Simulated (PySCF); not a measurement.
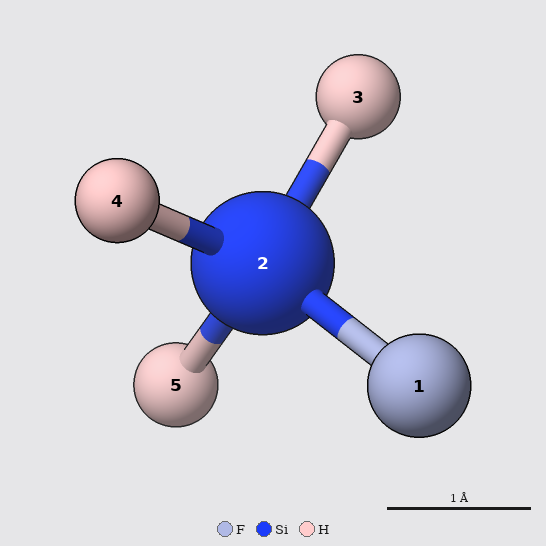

Computed geometry: PBE0-D4/def2-TZVP optimisation. No frequency run is at hand to confirm it as a minimum.

How are the neighbours of atom 2 arranged?

Answer. Si2 has 4 neighbours (F1 at 1.60, H3 at 1.48, H4 at 1.48, H5 at 1.48 Å); the arrangement is tetrahedral.

Run time: the PBE0-D4/def2-TZVP relaxation behind this (5 atoms in its input) needed 17 s (wall time) on 4 threads of Arm Neoverse V1. The host was shared with other jobs, which can slow a run.
